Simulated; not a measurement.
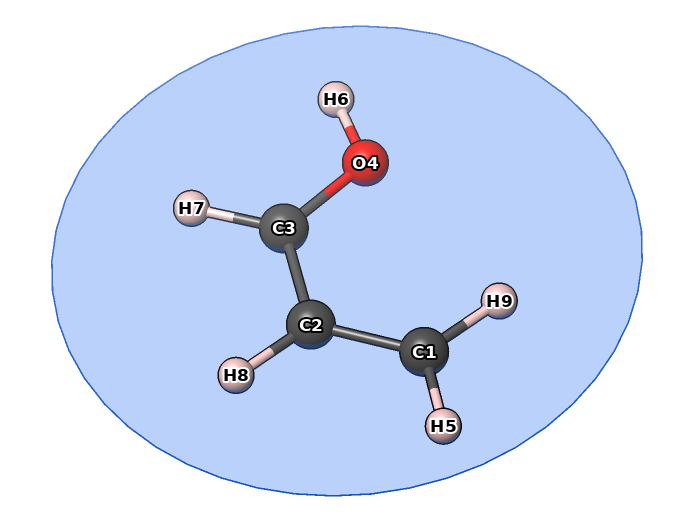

A disc through the centre of mass is drawn in. Atoms fade into the background with distance from the viewer. State: charge +1, singlet. Computed geometry: PBE0-D4/def2-TZVP optimisation. No frequency run is at hand to confirm it as a minimum.

Is the plane of the disc a mirror plane of the structure?

Yes. The reflection leaves C1, C2, C3, O4, H5, H6, H7, H8, H9 in place. The point group is Cs.

The PBE0-D4/def2-TZVP run behind this (9 atoms in its input) took 15 s on 2 threads of Arm Neoverse V2. The host was shared, so the time is rough. The program was a development build.
